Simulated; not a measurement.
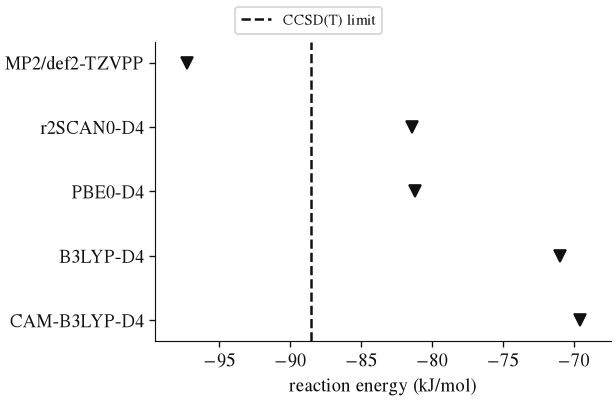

Electronic reaction energy of CH₃AlF₂ (F[CH2][AlH][F]) + CH₃Cl (CCl) → C₂H₅AlClF ([F][AlH][CH2]CCl) + HF (F) (SMILES in brackets) at several levels (functionals in def2-TZVPP unless a basis is named), isolated molecules at PBE0-D4 triple-zeta geometries, minima by their frequencies, no zero-point or thermal terms. The line is frozen-core CCSD(T) at the basis limit (MP2 extrapolated from triple and quadruple zeta, plus CCSD(T) less MP2 in a smaller set). The distance of MP2/def2-TZVPP to the limit includes basis error.

Question: Which level comes closest to the line (CCSD(T) limit), and which misses most?

Answer: Closest r2SCAN0-D4 (−81.4 kJ/mol), against −88.5 kJ/mol; farthest CAM-B3LYP-D4 (−69.6 kJ/mol).

Question: What do zero-point energy and temperature add?

Answer: Zero-point change −2.6 kJ/mol; at 298.15 K and 1 bar the CCSD(T) limit plus thermal terms gives an enthalpy of reaction of −88.8 and a free energy of −84.0 kJ/mol (harmonic PBE0-D4 modes, ideal gas).

Caveats: one conformer of each flexible molecule.
